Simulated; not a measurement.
# Single-point calculation, with input and output: WSe₂ (part 1 of 3)

- system: WSe₂ (slab, 6 atoms in the cell)
- method: DFT, PBE, dispersion d3bj, plane waves, PAW, PAW set soft_1

The run did not end well. Figures and captions count atoms from 1; the log counts them from 0 in places.

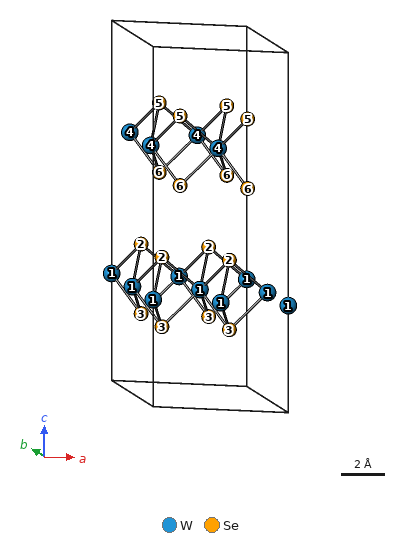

**Figure 1.** The structure as given in the input (ball-and-stick view of the 2 × 2 repeat of the cell, with the vacuum cut short, seen slightly off an axis; atoms are numbered from 1 in the order of the input).

Input file:
```yaml
crystal:
  lattice:
    - [3.2857532946, 0.0, 0.0]
    - [-1.6428766473, 2.8455458237, 0.0]
    - [0.0, 0.0, 24.2374188416]
  atoms:
    - { symbol: W, position: [0.0, 0.0, 0.2551573148] }
    - { symbol: Se, position: [0.3333333333, 0.6666666667, 0.3246512953] }
    - { symbol: Se, position: [0.3333333333, 0.6666666667, 0.1856633344] }
    - { symbol: W, position: [0.1666666667, 0.6666666667, 0.5472143803] }
    - { symbol: Se, position: [0.5, 1.3333333333, 0.6167083607] }
    - { symbol: Se, position: [0.5, 1.3333333333, 0.4777203999] }
basis:
  precision: f64
kpoints:
  mp_grid: { grid: [9, 9, 1] }
hamiltonian:
  xc: pbe
  pseudopotentials: { kind: paw, paw: { folder: soft_1 } }
  dispersion: d3bj
scf:
  occupations: { method: gaussian, width: 0.05 }
  eigensolver: { kind: davidson }
  mixing: { preconditioner: kerker }
  n_extra_bands: 2
output:
  forces: true
  eigenvalues: true
efield:
  axis: 3
  dipole_correction: true
  ramp_width: 0.04
```

Run on 2 threads of Arm Neoverse V2, 24 GiB of memory available, shared host.

Command:
```bash
dft run input.yaml --threads 2 --pin off --max-ram 6144MiB --backend cpu --events-out ev --progress --plain --runs-dir out
```

The program's output:
```
scf.n_extra_bands = 2 over 46 filled bands (N_el = 92.0): the run solves 48 bands
Engine: dft, aarch64-unknown-linux-gnu
Pseudopotentials: kind: paw
Pseudopotential: W, paw, valence charge 14, recommended cutoff 420 eV (normal), [file]
Pseudopotential: Se, paw, valence charge 16, recommended cutoff 420 eV (normal), [file]
Functional definition: PBE
  parameter kappa = 0.804
  parameter beta = 0.06672455060314922
  exchange = pbe_x(kappa = kappa, mu = beta*pi^2/3)
  correlation = pbe_c(beta = beta)
Crystal: 6 atoms, lattice volume = 226.614 Å³
Basis set: ecut = 420 eV, 4497 PW (Γ), exchange–correlation on 48×48×360 points (8 copies of the dense FFT grid, shifted against one another)
Bands: 48, of which v1, the nominal top of the filled ones, is band 46 counted from 1 (45 counted from 0)
Symmetry: 1 space group operations
Space group: P1 (ITA 1), of the structure as read, at distance tolerance 6.1e-5 Å
k-points: 41 of 81 (time reversal used)
Non-local potential: W, projectors of the file, l = 0: 3, l = 1: 2, l = 2: 2, l = 3: 1
Non-local potential: Se, projectors of the file, l = 0: 2, l = 1: 2, l = 2: 3, l = 3: 1
PAW form: soft (Blöchl's): semilocal exchange-correlation on the pseudo side does not see the compensation charge
PAW one-centre angular grid: W, 590 points (default); XC on 64 Gauss nodes
PAW one-centre angular grid: Se, 590 points (default); XC on 64 Gauss nodes
Initial density: superposition of atomic densities (neutral atoms: chi_scale 0, normalization atom)
Initial wavefunctions: pseudopotential atomic-orbital guess
Functional: x = pbe(κ = 0.804, μ = 0.2195149727645171), c = pbe(β = 0.06672455060314922)
iter 1 solved again at ethr=2.00e-3 eV; its pass at ethr=1.00e-1 eV (dr2=1.84e0 eV) is discarded
```

The run behind this (6 atoms in its input) was stopped at its time limit after 2.6 min of wall time on 2 threads of Arm Neoverse V2. The machine was shared with other jobs. The program was a development build.
